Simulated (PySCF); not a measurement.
# ClFH4Si2: the cost of one run

Computed with PySCF 2.14.0, with density-fitted response routines of our own, on a single molecule in the gas phase. Atoms count from 0, in the outputs and in this text.

### 1 Starting geometry

8 atoms, charge 0, multiplicity 1; geometry from: GFN2-xTB. The atoms were then displaced at random by about 0.01 Å, so the start is not that level's minimum.

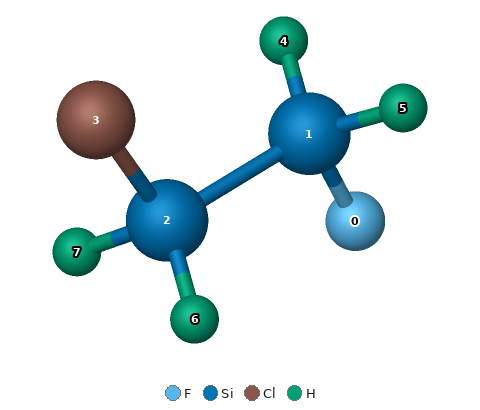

The starting geometry (fluorine blue, silicon blue, chlorine brown, hydrogen teal), atoms numbered.

### 2 Geometry optimisation at PBE0-D3(BJ)/def2-SVP

What the job is given:

```
{"job": {"xc": "PBE0", "basis": "def2-SVP", "d3": "d3bj", "grid": 1, "shake": 0.01, "kind": "geom"}, "charge": 0, "multiplicity": 1}
F     -1.715860    -1.274400    -0.675300
Si    -1.164450     0.014540     0.133960
Si     1.108100    -0.047110    -0.166530
Cl     2.000170     1.519870     0.824920
H     -1.659780    -0.210760     1.479990
H     -1.873850     1.151890    -0.461510
H      1.572530     0.072990    -1.552870
H      1.788280    -1.246150     0.364870
```

Launch:

```
> OMP_NUM_THREADS=1 python probes_run.py task.json out
```

One launch serves the whole session: the jobs run in the order shown.

**Question.** How long does this first job take on 1 thread of Arm Neoverse V1, shared host, and how much memory does it need?

About 18 s, with a peak of 0.36 GiB.
